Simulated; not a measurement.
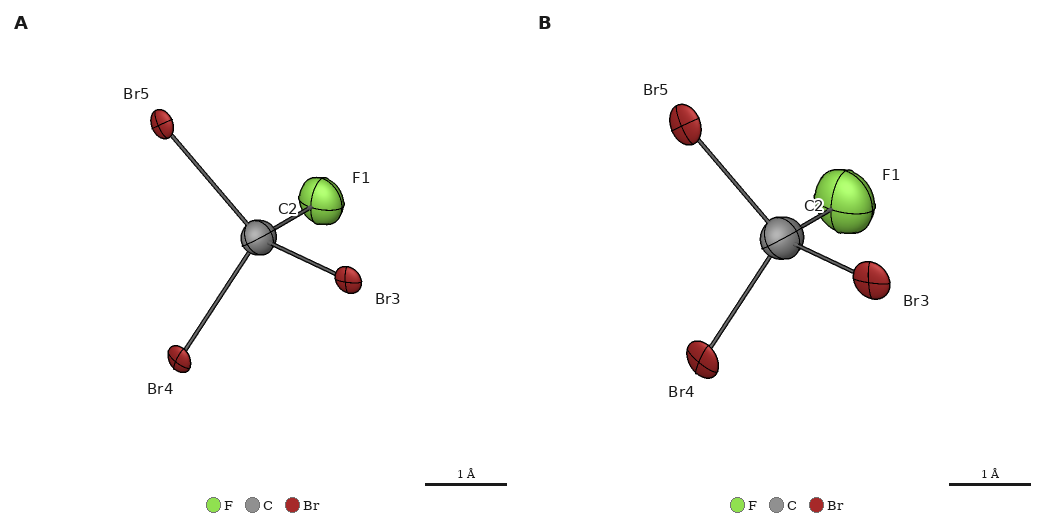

Displacement ellipsoids at the 50 % level, scaled by 3, from the internal vibrations of the free molecule (harmonic, no overall translation or rotation; no half-axis is drawn under 0.075 Å). Vibrations computed with RKS PBE0-D4/def2-TZVP. One panel is for 298 K, the other for 600 K.

Which panel is for 600 K?

B.

How much does the mean-square displacement of Br3 grow, and why?

U_eq goes from 0.0011 to 0.0021 Å², a factor of 1.9. Modes below kT (417 cm⁻¹ at 600 K) grow about in proportion to T, and the lowest lies at 149 cm⁻¹; the mean-square amplitude of a mode is its zero-point value times coth(ħω/2kT), which comes close to 1 only above about 3kT.

Timing: a run of the PBE0-D4/def2-TZVP vibrational analysis behind this (5 atoms in its input) took 2 min of wall time on 4 threads of Arm Neoverse V2. The host was shared with other jobs. The program was a development build.
